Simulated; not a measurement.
# CO on Os(0001): change of the work function

Wanted: Δφ(θ) for CO/Os(0001), starting from the hcp site.

Program: an electronic-structure code. Level of theory: plane-wave DFT, PBEsol, built-in PAW, in the first sound run; inputs show where later runs differ. Results are calculated unless marked as measured.

## 1. The starting structure

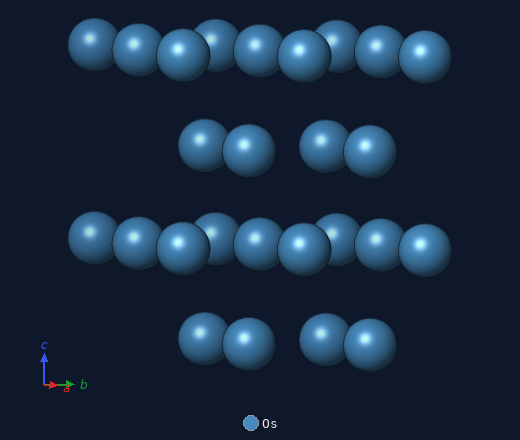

Start, viewed from the side, with the c axis up; osmium blue. 2×2×1 cells are drawn. Some periodic images of atoms are drawn too.

The cell holds 4 atoms: 4 Os. Cell: a = 2.740 Å, b = 2.740 Å, c = 24.490 Å, α = 90.0°, β = 90.0°, γ = 60.0°. Vacuum lies along c.

## 2. The clean slab

The bare slab comes first, as the zero from which every change is counted. The two lowest layers are held at bulk places and the upper ones relax. The dipole correction removes the false field that a one-sided slab makes across the periodic vacuum, so each face gets a flat vacuum level of its own.

File input.yaml:

```yaml
crystal:
  lattice:
    - [2.74, 0.0, 0.0]
    - [1.37, 2.3729096064, 0.0]
    - [0.0, 0.0, 24.48969]
  atoms:
    - { symbol: Os, position: [0.6666666667, 0.6666666667, 0.3675015894] }
    - { symbol: Os, position: [0.0, 0.0, 0.4558338631] }
    - { symbol: Os, position: [0.6666666667, 0.6666666667, 0.5441661369] }
    - { symbol: Os, position: [0.0, 0.0, 0.6324984106] }
kpoints:
  mp_grid: { grid: [13, 13, 1] }
hamiltonian:
  xc: pbesol
scf:
  occupations: { method: fermi_dirac, width: 0.1 }
  convergence: { dr2_threshold: 1.0e-08 }
efield:
  axis: 3
  dipole_correction: true
  ramp_position: 0.97
  ramp_width: 0.06
relax:
  f_tol: 0.02
  max_steps: 60
  constraints: [{ sites: [0, 1] }]
output:
  write_potential: true
  write_density: true
  volumetric_format: npy
```

Launch:

```sh
$ dft run input.yaml --threads 4 --pin off --max-ram 12288MiB --backend cpu --events-out ev --progress --plain --runs-dir out
```

Numbers of over 12 decimals in the logs are rounded to 6 here.

What it wrote:

```text
Engine: dft, aarch64-unknown-linux-gnu
Pseudopotentials: kind: paw
Pseudopotential: Os, paw, valence charge 16, recommended cutoff 420 eV (normal), Os.paw
Functional definition: PBEsol
  exchange = pbesol_x
  correlation = pbesol_c
Crystal: 4 atoms, lattice volume = 159.226 Å³
Basis set: ecut = 420 eV, 3123 PW (Γ), exchange–correlation on 40×40×360 points (8 copies of the dense FFT grid, shifted against one another)
Bands: 39, of which v1, the nominal top of the filled ones, is band 32 counted from 1 (31 counted from 0)
Symmetry: 6 space group operations
k-points: 21 of 169 (time reversal used)
Non-local potential: Os, projectors of the file, l = 0: 3, l = 1: 2, l = 2: 2, l = 3: 1
PAW form: soft (Blöchl's): semilocal exchange-correlation on the pseudo side does not see the compensation charge
PAW frozen core: Os, regenerated for the run's functional, and the local potential with it (the file was generated under x = pbe(κ = 0.804, μ = 0.219515), c = pbe(β = 0.066725))
PAW one-centre angular grid: Os, 590 points (default); XC on 64 Gauss nodes
Initial density: superposition of atomic densities (neutral atoms: chi_scale 0, normalization atom), corrected by the library's trained network
Initial wavefunctions: pseudopotential atomic-orbital guess
Functional: x = pbesol(κ = 0.804, μ = 0.123457), c = pbesol(β = 0.046)
SCF iter   1: F=—  HF=-45001.413843 eV  |F-HF|=—  |Δ(HF+E_count)|=         —  Δρ=7.16e-3  dr2=2.54e-1  ethr=1.77e-3  p=0.000 e·Å  D=1.89e-14 V/Å  ΔV_dip=-0.00 eV  dr2_dipole=1.67e-7  V_vac-E_F(+/−)=5.50/5.50 eV  ⟨swp⟩=8.3  Hψ=4078  notcnv=0
efield: sawtooth ramp at fractional position 0.9700 (set: `efield.ramp_position`, or a place that a band, a saddle search or an elastic batch's reference lends), width 0.0600; the density the first Hamiltonian is built on has a dipole p = 0.000 e·Å; the dipole correction subtracts the counter field D = 1.89e-14 V/Å, which shifts the + side's vacuum level by -0.00 eV against the − side's; the planar-averaged density in the ramp window peaks in size at 4.3e-5 e/Å³
preconditioner: auto → LDOS  [metal: Δε(μ)=0.073 eV  Ē_g=5.653 eV  σ=0.100 eV  W_gap=0.18  n_scr=18 (ndim 8)  ℏωp=16.6 eV  f_vac=0.579  D(μ)=3.40/eV (n_scr^D=14)  β→1.0]
SCF iter   2: F=—  HF=-45001.418245 eV  |F-HF|=—  |Δ(HF+E_count)|=   4.40e-3  Δρ=3.56e-3  dr2=5.64e-2  ethr=3.96e-4  p=-0.000 e·Å  D=-3.70e-5 V/Å  ΔV_dip=0.00 eV  dr2_dipole=1.54e-6  V_vac-E_F(+/−)=5.49/5.49 eV  ⟨swp⟩=2.1  Hψ=1497  notcnv=0
SCF iter   3: F=—  HF=-45001.408284 eV  |F-HF|=—  |Δ(HF+E_count)|=   9.96e-3  Δρ=1.28e-3  dr2=9.54e-3  ethr=8.82e-5  p=0.000 e·Å  D=4.42e-5 V/Å  ΔV_dip=-0.00 eV  dr2_dipole=3.03e-7  V_vac-E_F(+/−)=5.55/5.55 eV  ⟨swp⟩=2.3  Hψ=1409  notcnv=0
SCF iter   4: F=—  HF=-45001.406310 eV  |F-HF|=—  |Δ(HF+E_count)|=   1.97e-3  Δρ=2.58e-4  dr2=1.47e-4  ethr=1.49e-5  p=-0.000 e·Å  D=-8.90e-6 V/Å  ΔV_dip=0.00 eV  dr2_dipole=2.52e-8  V_vac-E_F(+/−)=5.53/5.53 eV  ⟨swp⟩=2.5  Hψ=1299  notcnv=0
SCF iter   5: F=—  HF=-45001.406325 eV  |F-HF|=—  |Δ(HF+E_count)|=   1.50e-5  Δρ=7.58e-5  dr2=4.94e-6  ethr=2.29e-7  p=0.000 e·Å  D=6.02e-7 V/Å  ΔV_dip=-0.00 eV  dr2_dipole=3.12e-9  V_vac-E_F(+/−)=5.53/5.53 eV  ⟨swp⟩=3.1  Hψ=1712  notcnv=0
SCF iter   6: F=—  HF=-45001.406350 eV  |F-HF|=—  |Δ(HF+E_count)|=   2.42e-5  Δρ=2.22e-5  dr2=8.03e-7  ethr=7.71e-9  p=-0.000 e·Å  D=-2.42e-6 V/Å  ΔV_dip=0.00 eV  dr2_dipole=7.71e-10  V_vac-E_F(+/−)=5.53/5.53 eV  ⟨swp⟩=3.0  Hψ=1429  notcnv=0
SCF iter   7: F=—  HF=-45001.406351 eV  |F-HF|=—  |Δ(HF+E_count)|=   1.57e-6  Δρ=5.78e-6  dr2=5.71e-8  ethr=1.25e-9  p=-0.000 e·Å  D=-2.78e-8 V/Å  ΔV_dip=0.00 eV  dr2_dipole=3.32e-11  V_vac-E_F(+/−)=5.53/5.53 eV  ⟨swp⟩=3.0  Hψ=1353  notcnv=0
SCF iter   8: F=-45001.406351 eV  HF=-45001.406351 eV  |F-HF|=5.11e-9  |Δ(HF+E_count)|=   9.94e-8  Δρ=1.88e-6  dr2=7.88e-9  ethr=1.56e-11  p=-0.000 e·Å  D=-1.17e-6 V/Å  ΔV_dip=0.00 eV  dr2_dipole=2.31e-11  V_vac-E_F(+/−)=5.53/5.53 eV  ⟨swp⟩=11.7  Hψ=6482  notcnv=0
SCF 1 converged in 8 iterations: F = -45001.406351 eV  dr2 = 7.88e-9
  greatest PAW one-centre occupation: 1.000 electrons in one spin orbital (limit 2), on the Os atom at site 2 (counted from 0), in its partial waves of l = 0
relax step   1: F+E_penalty+E_count = -45001.40635127 eV  Δ(F+E_penalty+E_count) = +0.000e0 eV  max|allowed force component| = 1.077e0 eV/Å  Δτ_max = 0.0000 Å  (8 SCF iters, accepted)
Initial density: handed on by an earlier stage of this run
Initial wavefunctions: those handed on with the density
iter 1 solved again at ethr=1.55e-3 eV; its pass at ethr=3.10e-3 eV (dr2=9.90e-1 eV) is discarded
SCF iter   1: F=—  HF=-45001.450975 eV  |F-HF|=—  |Δ(HF+E_count)|=         —  Δρ=1.01e-2  dr2=9.65e-1  ethr=1.55e-3  p=-0.000 e·Å  D=-3.21e-6 V/Å  ΔV_dip=0.00 eV  dr2_dipole=2.99e-1  V_vac-E_F(+/−)=5.50/5.50 eV  ⟨swp⟩=1.6  Hψ=3283  notcnv=0
efield: sawtooth ramp at fractional position 0.9700 (set: `efield.ramp_position`, or a place that a band, a saddle search or an elastic batch's reference lends), width 0.0600; the density the first Hamiltonian is built on has a dipole p = -0.000 e·Å; the dipole correction subtracts the counter field D = -3.21e-6 V/Å, which shifts the + side's vacuum level by +0.00 eV against the − side's; the planar-averaged density in the ramp window peaks in size at 8.9e-6 e/Å³
preconditioner: auto → LDOS  [metal: Δε(μ)=0.056 eV  Ē_g=5.844 eV  σ=0.100 eV  W_gap=0.14  n_scr=18 (ndim 8)  ℏωp=16.6 eV  f_vac=0.587  D(μ)=3.38/eV (n_scr^D=14)  β→1.0]
SCF iter   2: F=—  HF=-45001.440676 eV  |F-HF|=—  |Δ(HF+E_count)|=   1.03e-2  Δρ=5.78e-3  dr2=1.97e-1  ethr=1.51e-3  p=0.007 e·Å  D=7.69e-3 V/Å  ΔV_dip=-0.19 eV  dr2_dipole=1.10e-3  V_vac-E_F(+/−)=5.32/5.51 eV  ⟨swp⟩=2.6  Hψ=1327  notcnv=0
SCF iter   3: F=—  HF=-45001.403561 eV  |F-HF|=—  |Δ(HF+E_count)|=   3.71e-2  Δρ=1.43e-3  dr2=9.78e-3  ethr=3.08e-4  p=0.004 e·Å  D=4.71e-3 V/Å  ΔV_dip=-0.12 eV  dr2_dipole=5.23e-4  V_vac-E_F(+/−)=5.40/5.52 eV  ⟨swp⟩=2.9  Hψ=1661  notcnv=0
SCF iter   4: F=—  HF=-45001.401566 eV  |F-HF|=—  |Δ(HF+E_count)|=   1.99e-3  Δρ=3.87e-4  dr2=6.49e-4  ethr=1.53e-5  p=0.004 e·Å  D=4.87e-3 V/Å  ΔV_dip=-0.12 eV  dr2_dipole=5.10e-5  V_vac-E_F(+/−)=5.39/5.51 eV  ⟨swp⟩=2.7  Hψ=1540  notcnv=0
SCF iter   5: F=—  HF=-45001.401578 eV  |F-HF|=—  |Δ(HF+E_count)|=   1.24e-5  Δρ=1.92e-4  dr2=8.41e-5  ethr=1.01e-6  p=0.004 e·Å  D=4.86e-3 V/Å  ΔV_dip=-0.12 eV  dr2_dipole=1.42e-5  V_vac-E_F(+/−)=5.39/5.51 eV  ⟨swp⟩=2.2  Hψ=1367  notcnv=0
[...]
SCF iter   4: F=—  HF=-45001.457924 eV  |F-HF|=—  |Δ(HF+E_count)|=   8.07e-4  Δρ=1.91e-4  dr2=7.67e-5  ethr=4.82e-6  p=0.001 e·Å  D=1.57e-3 V/Å  ΔV_dip=-0.04 eV  dr2_dipole=3.18e-7  V_vac-E_F(+/−)=5.47/5.51 eV  ⟨swp⟩=2.4  Hψ=1326  notcnv=0
SCF iter   5: F=—  HF=-45001.457943 eV  |F-HF|=—  |Δ(HF+E_count)|=   1.87e-5  Δρ=8.17e-5  dr2=1.45e-5  ethr=1.03e-7  p=0.001 e·Å  D=1.63e-3 V/Å  ΔV_dip=-0.04 eV  dr2_dipole=1.01e-7  V_vac-E_F(+/−)=5.47/5.51 eV  ⟨swp⟩=2.7  Hψ=1609  notcnv=0
SCF iter   6: F=—  HF=-45001.457949 eV  |F-HF|=—  |Δ(HF+E_count)|=   6.13e-6  Δρ=3.86e-5  dr2=2.28e-6  ethr=1.94e-8  p=0.002 e·Å  D=1.78e-3 V/Å  ΔV_dip=-0.04 eV  dr2_dipole=3.22e-8  V_vac-E_F(+/−)=5.47/5.51 eV  ⟨swp⟩=2.6  Hψ=1308  notcnv=0
SCF iter   7: F=—  HF=-45001.457963 eV  |F-HF|=—  |Δ(HF+E_count)|=   1.38e-5  Δρ=1.34e-5  dr2=3.78e-7  ethr=3.06e-9  p=0.002 e·Å  D=1.86e-3 V/Å  ΔV_dip=-0.05 eV  dr2_dipole=8.85e-8  V_vac-E_F(+/−)=5.47/5.51 eV  ⟨swp⟩=2.1  Hψ=1145  notcnv=0
SCF iter   8: F=—  HF=-45001.457963 eV  |F-HF|=—  |Δ(HF+E_count)|=   5.22e-7  Δρ=2.71e-6  dr2=1.62e-8  ethr=5.06e-10  p=0.002 e·Å  D=1.92e-3 V/Å  ΔV_dip=-0.05 eV  dr2_dipole=3.68e-9  V_vac-E_F(+/−)=5.46/5.51 eV  ⟨swp⟩=2.4  Hψ=1210  notcnv=0
SCF iter   9: F=-45001.457963 eV  HF=-45001.457963 eV  |F-HF|=5.02e-10  |Δ(HF+E_count)|=   2.77e-8  Δρ=4.65e-7  dr2=1.44e-9  ethr=1.34e-11  p=0.002 e·Å  D=1.94e-3 V/Å  ΔV_dip=-0.05 eV  dr2_dipole=9.57e-11  V_vac-E_F(+/−)=5.46/5.51 eV  ⟨swp⟩=10.7  Hψ=6063  notcnv=0
SCF 3 converged in 9 iterations: F = -45001.457963 eV  dr2 = 1.44e-9
relax step   3: F+E_penalty+E_count = -45001.45796310 eV  Δ(F+E_penalty+E_count) = -5.161e-2 eV  max|allowed force component| = 1.930e-1 eV/Å  Δτ_max = 0.0963 Å  (9 SCF iters, accepted)
[...]
relax step   4: F+E_penalty+E_count = -45001.45864014 eV  Δ(F+E_penalty+E_count) = -6.770e-4 eV  max|allowed force component| = 7.047e-2 eV/Å  Δτ_max = 0.0208 Å  (8 SCF iters, accepted)
SCF iter   1: F=—  HF=-45001.459207 eV  |F-HF|=—  |Δ(HF+E_count)|=         —  Δρ=6.09e-4  dr2=3.00e-3  ethr=4.27e-5  p=0.002 e·Å  D=1.85e-3 V/Å  ΔV_dip=-0.05 eV  dr2_dipole=7.38e-4  V_vac-E_F(+/−)=5.47/5.52 eV  ⟨swp⟩=2.0  Hψ=1573  notcnv=0
efield: sawtooth ramp at fractional position 0.9700 (set: `efield.ramp_position`, or a place that a band, a saddle search or an elastic batch's reference lends), width 0.0600; the density the first Hamiltonian is built on has a dipole p = 0.002 e·Å; the dipole correction subtracts the counter field D = 1.85e-3 V/Å, which shifts the + side's vacuum level by -0.05 eV against the − side's; the planar-averaged density in the ramp window peaks in size at 1.0e-5 e/Å³
preconditioner: auto → LDOS  [metal: Δε(μ)=0.044 eV  Ē_g=5.730 eV  σ=0.100 eV  W_gap=0.11  n_scr=18 (ndim 8)  ℏωp=16.6 eV  f_vac=0.581  D(μ)=3.40/eV (n_scr^D=14)  β→1.0]
SCF iter   2: F=—  HF=-45001.459059 eV  |F-HF|=—  |Δ(HF+E_count)|=   1.48e-4  Δρ=2.04e-4  dr2=1.99e-4  ethr=4.68e-6  p=0.002 e·Å  D=1.71e-3 V/Å  ΔV_dip=-0.04 eV  dr2_dipole=7.45e-6  V_vac-E_F(+/−)=5.47/5.52 eV  ⟨swp⟩=2.0  Hψ=1245  notcnv=0
SCF iter   3: F=—  HF=-45001.459039 eV  |F-HF|=—  |Δ(HF+E_count)|=   1.96e-5  Δρ=1.27e-4  dr2=9.88e-5  ethr=3.12e-7  p=0.002 e·Å  D=1.82e-3 V/Å  ΔV_dip=-0.04 eV  dr2_dipole=1.69e-6  V_vac-E_F(+/−)=5.47/5.52 eV  ⟨swp⟩=3.2  Hψ=1722  notcnv=0
SCF iter   4: F=—  HF=-45001.459023 eV  |F-HF|=—  |Δ(HF+E_count)|=   1.61e-5  Δρ=1.65e-5  dr2=8.48e-7  ethr=1.54e-7  p=0.002 e·Å  D=1.76e-3 V/Å  ΔV_dip=-0.04 eV  dr2_dipole=1.93e-9  V_vac-E_F(+/−)=5.47/5.52 eV  ⟨swp⟩=2.2  Hψ=1184  notcnv=0
SCF iter   5: F=—  HF=-45001.459050 eV  |F-HF|=—  |Δ(HF+E_count)|=   2.64e-5  Δρ=6.29e-6  dr2=8.18e-8  ethr=1.33e-9  p=0.002 e·Å  D=1.79e-3 V/Å  ΔV_dip=-0.04 eV  dr2_dipole=2.88e-10  V_vac-E_F(+/−)=5.47/5.52 eV  ⟨swp⟩=3.0  Hψ=1687  notcnv=0
SCF iter   6: F=—  HF=-45001.459050 eV  |F-HF|=—  |Δ(HF+E_count)|=   1.27e-7  Δρ=2.80e-6  dr2=1.97e-8  ethr=1.56e-11  p=0.002 e·Å  D=1.81e-3 V/Å  ΔV_dip=-0.04 eV  dr2_dipole=5.33e-10  V_vac-E_F(+/−)=5.47/5.52 eV  ⟨swp⟩=11.7  Hψ=6559  notcnv=0
SCF iter   7: F=-45001.459050 eV  HF=-45001.459050 eV  |F-HF|=4.92e-9  |Δ(HF+E_count)|=   3.62e-8  Δρ=8.77e-7  dr2=1.95e-9  ethr=1.56e-11  p=0.002 e·Å  D=1.81e-3 V/Å  ΔV_dip=-0.04 eV  dr2_dipole=5.53e-10  V_vac-E_F(+/−)=5.47/5.52 eV  ⟨swp⟩=10.8  Hψ=5903  notcnv=0
SCF 5 converged in 7 iterations: F = -45001.459050 eV  dr2 = 1.95e-9
relax step   5: F+E_penalty+E_count = -45001.45904973 eV  Δ(F+E_penalty+E_count) = -4.096e-4 eV  max|allowed force component| = 8.482e-4 eV/Å  Δτ_max = 0.0087 Å  (7 SCF iters, accepted)
NSCF: frozen V_eff on 21 k-points
the band table was solved once a step of the walk had ended and its energy, with any forces and stress, was formed, with the checks that follow a solve (3712 applications of the Hamiltonian). They found nothing against the state; the energy, forces and stress were not computed again (output.eigenvalues in the input reference)
WARN: The input density's exchange-correlation potential varies sharply where the density is thin. Do not read a vacuum level from v_tot or v_xc, or from such a field of the output density. On a cell that repeats whose density bears no net charge and no dipole along the vacuum's axis use v_es (v_loc + v_h of the components); under efield.dipole_correction with no amplitude use v_es + v_field, which holds any external [...]
SCF converged after 7 iterations
Free energy (F): -45001.459050 eV
Harris-Foulkes:  -45001.459050 eV  (|F-HF|=4.92e-9)
Internal energy: -45001.343643 eV  (E = F + TS)
E sigma→0 (E₀):  -45001.401347 eV
Entropy (-TS):   -0.115406 eV (-28.852 meV/atom)
Fermi energy:    5.552862 eV
Dipole field:    D = 0.001850 V/Å  (p = 0.001628 e·Å, saw-weighted, corrected)
Work function:   Φ+ = 5.4724 eV   Φ− = 5.5177 eV
Levels:          The Fermi level and band energies are counted from a zero that moves with the ramp; work functions are not
--- Per-component energies (eV) ---
  E_band       = -1553.655354
  E_kinetic    = 2241.962302
  E_local      = -104047.969456  (includes V_loc(G=0)·N_el)
  E_nonlocal   = 5.096650
  E_hartree    = 51111.954934
  E_xc         = -1056.513970
  E_vxc        = -1129.163982  (∫ρ·V_xc dr)
  E_paw        = -35519.128384  (= ΣΔE_a)
  E_vpaw       = -847.489832  (= ΣTr[D̂ρ^β])
  E_aug_tail   = -0.000323  (compensation charges beyond the density's cutoff)
  E_efield     = 0.000002  (sawtooth field / dipole correction)
  E_vefield    = 0.003636  (∫n·V_field dr)
  E_ewald      = 42262.262871
  E_core_change = 0.991732  (= ΣΔE_core)
  E_smearing   = -0.115406  (= −TS)
  E_closure    = 0.000000  (closes the sum)
  Σ components = -45001.459050   (vs F -45001.459050, Δ=0.00e0)
--- Forces (eV/Å), atoms counted from 1 ---
  atom   1  Os     0.00000000    -0.00000000     1.01813501
  atom   2  Os    -0.00000000     0.00000000    -1.01918563
  atom   3  Os     0.00000000    -0.00000000     0.00018918
  atom   4  Os     0.00000000     0.00000000     0.00084816
  max |Σ_I F_I| component: 1.33e-5 eV/Å
--- Band table (eV; the first three rows and the last of 21) ---
  k-point 0: bands = [... 28 lower, 3.1566, 3.3545, 3.3545, 4.6960, 4.6960, 4.9724, 6.0048, 6.0048, ... 3 higher]
  k-point 1: bands = [... 28 lower, 3.3094, 3.3494, 3.5196, 4.4480, 4.6407, 4.8659, 5.2669, 5.9385, ... 3 higher]
  k-point 2: bands = [... 28 lower, 3.3630, 3.6548, 3.8964, 4.0037, 4.4233, 4.7369, 5.1567, 5.8198, ... 3 higher]
  k-point 20: bands = [... 28 lower, 3.3153, 4.1121, 4.9400, 6.4123, 6.5104, 6.8310, 7.1981, 7.5020, ... 3 higher]
--- Relaxed structure (5 steps of the walk, 4 accepted, 0 SCFs on fresh bases) ---
  F+E_penalty+E_count = -45001.45904973 eV   max|allowed force component| = 8.482e-4 eV/Å
  atoms:
    - { symbol: Os, position: [0.666667, 0.666667, 0.3675015894] }
    - { symbol: Os, position: [0.0, 0.0, 0.4558338631] }
    - { symbol: Os, position: [0.666667, 0.666667, 0.543419] }
    - { symbol: Os, position: [-2.820666450492538e-18, 0, 0.628235] }
```

Wall time 18 s (4 threads of Arm Neoverse V1, shared host); peak memory 0.47 GiB.

Relaxation path:

| step | energy less that of the first step (eV) | largest force component (eV/Å) |
| --- | --- | --- |
| 1 | 0.0000 | 1.0769 |
| 2 | 0.0047 | 1.4206 |
| 3 | -0.0516 | 0.1930 |
| 4 | -0.0523 | 0.0705 |
| 5 | -0.0527 | 0.0008 |

Relaxation step 2 was tried and not accepted.

The run keeps the 6 symmetry operations that it works with, so distortions that break them were not tested.

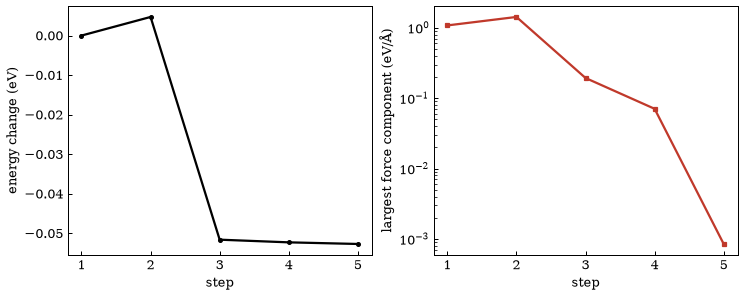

Energy and largest force along the relaxation.

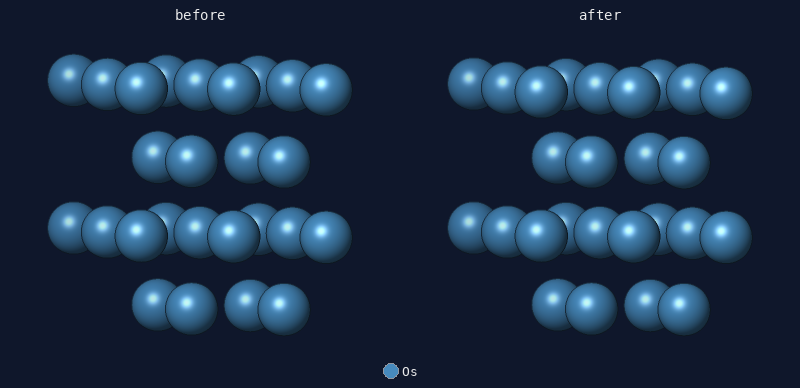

The structure before and after the relaxation, drawn at the same scale.

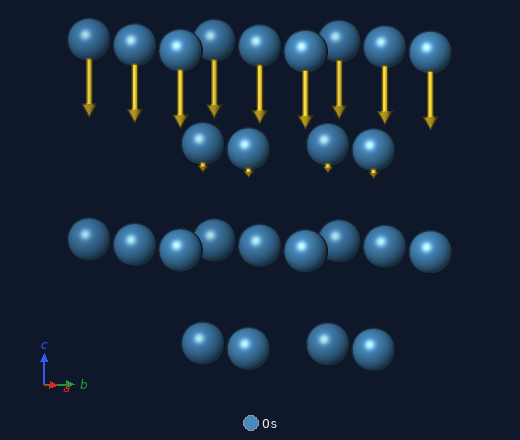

Displacements in the relaxation, exaggerated; the longest in the cell stands for 0.10 Å. 2×2×1 cells are drawn. Some periodic images of atoms are drawn too.

The atoms that moved most (Å):

| atom | dx | dy | dz | length |
| --- | --- | --- | --- | --- |
| Os4 | 0.000 | 0.000 | -0.104 | 0.104 |
| Os3 | 0.000 | 0.000 | -0.018 | 0.018 |

Numbers from this step:

| Quantity | Value |
| --- | --- |
| energy at zero smearing | -45001.4013 eV |
| work function, upper face | 5.472 eV |
| work function, lower face | 5.518 eV |
| dipole along the normal | 0.001628 e·Å |
| step between the vacuum levels | -0.04532 eV |

Running mean over 2.16323 Å of the planar mean; the ramp of the sawtooth is left out. Table of electron's electrostatic potential energy less the Fermi level by z:

| z (Å) | electron's electrostatic potential energy less the Fermi level (eV) |
| --- | --- |
| 3 | 5.52 |
| 4 | 5.52 |
| 5 | 5.51 |
| 6 | 5.43 |
| 7 | 4.20 |
| 8 | -4.92 |
| 9 | -12.1 |
| 10 | -12.7 |
| 11 | -12.9 |
| 12 | -13.2 |
| 13 | -13.1 |
| 14 | -13.7 |
| 15 | -13.0 |
| 16 | -9.21 |
| 17 | 1.88 |
| 18 | 5.21 |
| 19 | 5.45 |
| 20 | 5.47 |
| 21 | 5.47 |

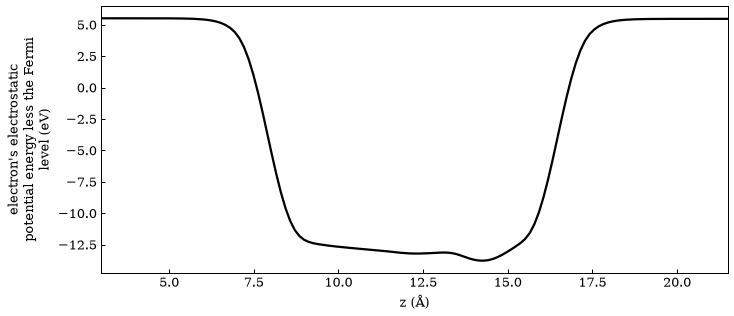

Electron's electrostatic potential energy less the Fermi level against z.

The relaxation took 5 steps and lowered the energy by 0.053 eV; the largest force on the free atoms ends at 8.5e-4 eV/Å.

The work function of the upper face is 5.47 eV.

(Part 1 of 5 ends here.)

[Logs are printed without paths, hosts, clocks, repeated set-up lines and the standing remarks that a program may print on its own settings, such as how far it seeks lower states.]

[Hosts, paths, dates, database ids (printed as entryN), source tags and the programs' standing remarks are cut or masked in the printed files.]

[Maps of the electrostatic potential energy from the program leave out the sawtooth potential of an applied field or a dipole correction, so their vacuum need not be flat; planar profiles and work functions include it.]
